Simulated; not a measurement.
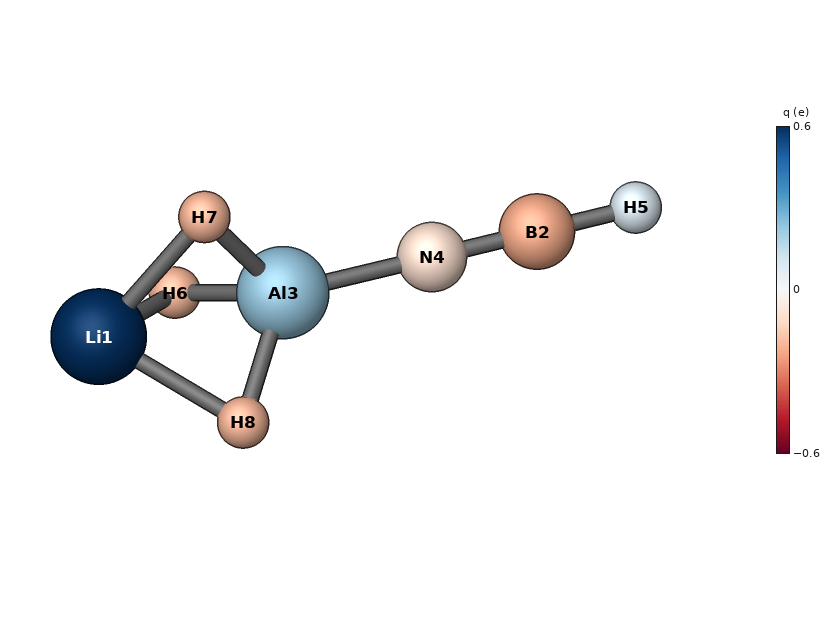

Atoms are coloured by their Mulliken charges. Computed geometry: PBE-D4/def2-SVP optimisation. No frequency run is at hand to confirm it as a minimum. Method: RKS PBE-D4/def2-SVP.

Which atom carries the highest charge (most positive or least negative)?

Li1 (0.60 e).

And the lowest?

B2 (−0.22 e).

Give the Mulliken charges atom by atom.

| atom | value (e) |
| --- | --- |
| Li1 | 0.60 |
| B2 | −0.22 |
| Al3 | 0.23 |
| N4 | −0.09 |
| H5 | 0.08 |
| H6 | −0.20 |
| H7 | −0.20 |
| H8 | −0.20 |

Mulliken values depend strongly on the basis set and can even reverse the polarity of a bond.

The run behind this (8 atoms in its input) needed 53 s of wall time on 2 threads of Arm Neoverse V2. The host was shared, and the program was a development build.
